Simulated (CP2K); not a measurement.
# C 1s spectrum of fluoromethane

The C K edge of one free molecule of fluoromethane (CH₃F), computed by linear-response time-dependent DFT in CP2K (PBE with 45 % exact exchange, aug-cc-pVTZ basis) at a relaxed geometry; the core level is corrected by the GW2X method. Each line is drawn as a Gaussian of 0.4 eV full width. The dashed line marks the ionisation threshold.

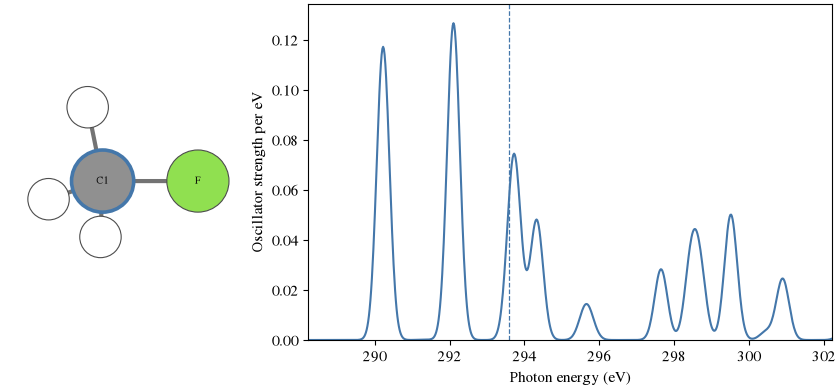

The first maximum lies at 290.2 eV, 3.4 eV below the threshold at 293.6 eV. C 1s lines computed in this way lie anywhere from about right to 2.5 eV too high, depending on the molecule; vibrations are left out. Past the threshold the finite basis replaces the continuum by separate lines, which shouldn't be read one by one.

The run (CP2K, core-level spectrum, PBEh(45%), all-electron, CH3F, 5 atoms, basis aug-cc-pVTZ) took 18 s on 2 threads of Arm Neoverse V1, shared host.
